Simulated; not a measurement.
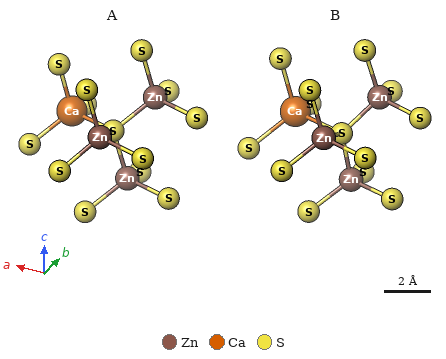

Two geometries of a defect cell of composition Zn₃₁CaS₃₂ (cell charge −1), drawn at one scale. One is the start of a relaxation, the other its converged end. Style: ball-and-stick. Shown: the atoms within 4.2 Å of the atom that moves most (axes of the cell of the calculation (origin shifted)), from a free direction.

Level of theory: DFT, PBEsol, PAW, plane waves. Settings: plane-wave cutoff 420 eV; k-point mesh 1 × 1 × 1; mesh shifted by (0.25, 0.25, 0.25); collinear spin; atoms relaxed in a fixed cell; force threshold 0.03 eV/Å; at most 80 steps.

Which geometry has the lower energy?

Answer. Structure B is the relaxed one. After 3 geometry steps the energy has fallen by 2.076 eV per cell of the calculation. Largest force component: 2.4 eV/Å at the start, 0.011 eV/Å at the end. The largest move is that of an S atom, 0.31 Å along [−1 1 −1]. Largest moves by element: S 0.31 Å, Zn 0.09 Å, Ca 0.04 Å. The lattice vectors keep their values. Among the contacts that change: Ca–S 2.282 → 2.593 Å, Ca–S 2.297 → 2.600 Å, Ca–S 2.321 → 2.594 Å, Ca–S 2.351 → 2.592 Å. Bond angles that change, for instance: S–Zn–S 109.4° → 102.8°, S–Zn–S 109.7° → 103.2°, Zn–S–Ca 109.3° → 103.2°.

Limits of the set-up: the cell is charged, on a uniform background, and energies carry no finite-size correction.

Run time: the PBEsol relaxation behind this (64 atoms in its input) took 4.9 s of wall time on one NVIDIA GB200 GPU, with 8 threads of Arm Neoverse V2. The command was `dft run in.yaml --threads 8 --pin off --max-ram 118750MiB --runs-dir r --events-out ev --progress --plain --backend cuda --devices 0, --max-vram 170GiB`. The host was shared with other jobs. The program was a development build.
